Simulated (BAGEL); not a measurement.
**C3H4FP (SMILES CC(F)C#P) at 3 levels**

Aim: a comparison of 3 runs (B3LYP/6-31G*, PBE0/6-31G*, RI-MP2/6-31G*) of C3H4FP. 

The calculation is run with BAGEL 1.2.2.

5 further runs of the same task are left out: 1 that didn't finish, 4 set aside as unsound or not needed.

### 1 The system as given

C3H4FP: 9 atoms, total charge 0, spin state singlet. As SMILES, `CC(F)C#P`. The shape is that of a GFN2-xTB optimisation.

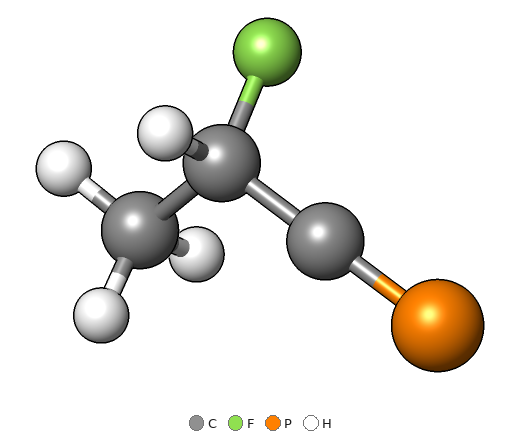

The structure, seen from a chosen angle (carbon grey, fluorine green, phosphorus orange, hydrogen white).

### 2 The energy at B3LYP/6-31G(d) (density fitting with qzvpp-jkfit, spherical functions) (run 1)

Input file calc.json:

```json
{ "bagel" : [

{
  "title" : "molecule",
  "basis" : "6-31gs.json",
  "df_basis" : "qzvpp-jkfit",
  "angstrom" : "true",
  "geometry" : [
    { "atom" : "C", "xyz" : [    0.283770,   -0.948610,   -0.346510 ] },
    { "atom" : "C", "xyz" : [   -0.248880,    0.175040,    0.539830 ] },
    { "atom" : "F", "xyz" : [   -1.609210,   -0.032900,    0.756870 ] },
    { "atom" : "C", "xyz" : [   -0.036070,    1.473420,   -0.062620 ] },
    { "atom" : "P", "xyz" : [    0.168300,    2.850620,   -0.745340 ] },
    { "atom" : "H", "xyz" : [    0.099170,   -1.910110,    0.127290 ] },
    { "atom" : "H", "xyz" : [    1.351570,   -0.819060,   -0.499260 ] },
    { "atom" : "H", "xyz" : [   -0.221660,   -0.926200,   -1.309620 ] },
    { "atom" : "H", "xyz" : [    0.213000,    0.137800,    1.539370 ] }
  ]
},
{
  "title" : "ks",
  "xc_func" : "b3lyp"
},
{
  "title" : "print",
  "file" : "orbitals.molden",
  "orbitals" : "true"
}

]}
```

The basis set 6-31G* is read from a file made from the Basis Set Exchange's data (not shown).

Command:

```sh
$ BAGEL_NUM_THREADS=1 BAGEL calc.json > calc.out
```

The program printed:

```text
* using 1 threads per process

  ===============================================================
  ===============================================================

  *** Geometry ***

  { "atom" : "C", "xyz" : [      0.536248,     -1.792613,     -0.654809 ] },
  { "atom" : "C", "xyz" : [     -0.470315,      0.330778,      1.020131 ] },
  { "atom" : "F", "xyz" : [     -3.040966,     -0.062172,      1.430277 ] },
[... 5 lines of this table left out ...]
  { "atom" : "H", "xyz" : [      0.402512,      0.260404,      2.908988 ] },

  Number of auxiliary basis functions:      502

  Since a DF basis is specified, we compute 2- and 3-index integrals:
    o Being stored without compression. Storage requirement is 0.027 GB

  Number of basis functions:       82
  Number of electrons      :       46

    * METHOD: MOLECULE                             0.22

  *** Kohn-Sham DFT ***

    * Removing 17670 points whose weight is below 1.00e-10
    * Grid points: 116484

  === Nuclear Repulsion ===
   195.8092941230

       - DIIS with orbital gradients will be used.

  === KS iteration (b3lyp / 6-31gs.json) ===
      0       -517.85322395          0.14306340           0.33
      1       -469.43073775          0.15047308           0.31
      2       -512.41992561          0.17387779           0.31
[... 20 lines of this table left out ...]
     23       -557.85618303          0.00000001           0.31
    * SCF iteration converged.

    * Permanent dipole moment:
           (   -0.581196,     0.377604,    -0.007957) a.u.

    * METHOD: KS                                   7.97

    * METHOD: PRINT                                0.01

  ===============================================================
```

Wall time 8.4 s (1 thread of Arm Neoverse V2, shared host); peak memory 0.46 GiB.

### 3 The energy at PBE0/6-31G(d) (density fitting with qzvpp-jkfit, spherical functions) (run 2)

Input file job.json:

```json
{ "bagel": [

{
  "title": "molecule",
  "basis": "6-31gs.json",
  "df_basis": "qzvpp-jkfit",
  "angstrom": true,
  "geometry": [
    { "atom": "C", "xyz": [    0.283770,   -0.948610,   -0.346510 ] },
    { "atom": "C", "xyz": [   -0.248880,    0.175040,    0.539830 ] },
    { "atom": "F", "xyz": [   -1.609210,   -0.032900,    0.756870 ] },
    { "atom": "C", "xyz": [   -0.036070,    1.473420,   -0.062620 ] },
    { "atom": "P", "xyz": [    0.168300,    2.850620,   -0.745340 ] },
    { "atom": "H", "xyz": [    0.099170,   -1.910110,    0.127290 ] },
    { "atom": "H", "xyz": [    1.351570,   -0.819060,   -0.499260 ] },
    { "atom": "H", "xyz": [   -0.221660,   -0.926200,   -1.309620 ] },
    { "atom": "H", "xyz": [    0.213000,    0.137800,    1.539370 ] }
  ]
},
{
  "title": "ks",
  "xc_func": "pbe0"
},
{
  "title": "print",
  "file": "orbitals.molden",
  "orbitals": true
}

]}
```

The basis set 6-31G* is read from a file made from the Basis Set Exchange's data (not shown).

Command:

```sh
$ BAGEL_NUM_THREADS=1 BAGEL job.json > job.out
```

The program printed:

```text
* using 1 threads per process

  ===============================================================
  ===============================================================

  *** Geometry ***

  { "atom" : "C", "xyz" : [      0.536248,     -1.792613,     -0.654809 ] },
  { "atom" : "C", "xyz" : [     -0.470315,      0.330778,      1.020131 ] },
  { "atom" : "F", "xyz" : [     -3.040966,     -0.062172,      1.430277 ] },
[... 5 lines of this table left out ...]
  { "atom" : "H", "xyz" : [      0.402512,      0.260404,      2.908988 ] },

  Number of auxiliary basis functions:      502

  Since a DF basis is specified, we compute 2- and 3-index integrals:
    o Being stored without compression. Storage requirement is 0.027 GB

  Number of basis functions:       82
  Number of electrons      :       46

    * METHOD: MOLECULE                             0.22

  *** Kohn-Sham DFT ***

    * Removing 17670 points whose weight is below 1.00e-10
    * Grid points: 116484

  === Nuclear Repulsion ===
   195.8092941230

       - DIIS with orbital gradients will be used.

  === KS iteration (pbe0 / 6-31gs.json) ===
      0       -517.49854769          0.14268271           0.32
      1       -469.58009820          0.14930220           0.30
      2       -512.62188872          0.17357273           0.30
[... 21 lines of this table left out ...]
     24       -557.47085453          0.00000001           0.30
    * SCF iteration converged.

    * Permanent dipole moment:
           (   -0.592181,     0.388589,    -0.007216) a.u.

    * METHOD: KS                                   8.15

    * METHOD: PRINT                                0.01

  ===============================================================
```

Run time: 8.7 s. Hardware: 1 thread of Arm Neoverse V2, shared host; peak memory 0.46 GiB.

### 4 The energy at RI-MP2/6-31G(d) (density fitting with qzvpp-jkfit, spherical functions) (run 3)

Input file calc.json:

```json
{ "bagel" : [

{
  "title" : "molecule",
  "basis" : "6-31gs.json",
  "df_basis" : "qzvpp-jkfit",
  "angstrom" : true,
  "geometry" : [
    { "atom" : "C", "xyz" : [       0.283770,      -0.948610,      -0.346510 ] },
    { "atom" : "C", "xyz" : [      -0.248880,       0.175040,       0.539830 ] },
    { "atom" : "F", "xyz" : [      -1.609210,      -0.032900,       0.756870 ] },
    { "atom" : "C", "xyz" : [      -0.036070,       1.473420,      -0.062620 ] },
    { "atom" : "P", "xyz" : [       0.168300,       2.850620,      -0.745340 ] },
    { "atom" : "H", "xyz" : [       0.099170,      -1.910110,       0.127290 ] },
    { "atom" : "H", "xyz" : [       1.351570,      -0.819060,      -0.499260 ] },
    { "atom" : "H", "xyz" : [      -0.221660,      -0.926200,      -1.309620 ] },
    { "atom" : "H", "xyz" : [       0.213000,       0.137800,       1.539370 ] }
  ]
},

{ "title" : "hf" },

{ "title" : "mp2", "ncore" : 9 }

]}
```

The basis set 6-31G* is read from a file made from the Basis Set Exchange's data (not shown).

Command:

```sh
$ BAGEL_NUM_THREADS=1 BAGEL calc.json > calc.out
```

The program printed:

```text
* using 1 threads per process

  ===============================================================
  ===============================================================

  *** Geometry ***

  { "atom" : "C", "xyz" : [      0.536248,     -1.792613,     -0.654809 ] },
  { "atom" : "C", "xyz" : [     -0.470315,      0.330778,      1.020131 ] },
  { "atom" : "F", "xyz" : [     -3.040966,     -0.062172,      1.430277 ] },
[... 5 lines of this table left out ...]
  { "atom" : "H", "xyz" : [      0.402512,      0.260404,      2.908988 ] },

[... 23 lines left out ...]
    * SCF iteration converged.
[... 1 line left out ...]
    * Permanent dipole moment:
[... 2 lines left out ...]
    * METHOD: HF                                   1.17

  *** RHF ***

  === Nuclear Repulsion ===
   195.8092941230

      * DIIS with orbital gradients will be used.

  === RHF iteration (6-31gs.json) ===
      0       -556.02864391          0.00000000           0.05
    * SCF iteration converged.

    * Permanent dipole moment:
           (   -0.710726,     0.306544,     0.036648) a.u.

  === DF-MP2 calculation ===

    * freezing 9 orbitals
    * 3-index integral transformation done
    * assembly done

      MP2 correlation energy:   -0.6647129841      0.03

      MP2 total energy:       -556.6933568900

    * METHOD: MP2                                  0.16

  ===============================================================
```

Run time: 1.7 s. Hardware: 1 thread of Arm Neoverse V2, shared host; peak memory 0.12 GiB.

### 5 All runs side by side

```
run                                                                  level  frozen core orbitals  energy (Eh)  dipole moment (D)  HOMO energy (eV)  LUMO energy (eV)  wall time
  1   B3LYP/6-31G* (density fitting with qzvpp-jkfit, spherical functions)                     –  -557.856183               1.76             -7.38             -1.58      8.4 s
  2    PBE0/6-31G* (density fitting with qzvpp-jkfit, spherical functions)                     –  -557.470855               1.80             -7.67             -1.44      8.7 s
  3  RI-MP2/6-31G* (density fitting with qzvpp-jkfit, spherical functions)                     9  -556.693357                  –                 –                 –      1.7 s
```

### 6 Outcome

| quantity | value |
| --- | --- |
| run 3: total energy | -556.69336 Eh |
| run 3: correlation energy (9 core orbitals frozen) | -664.7 mEh |

What this shows: Totals of different functionals can't be ranked against each other. All runs together took 19 s, the longest 8.7 s.
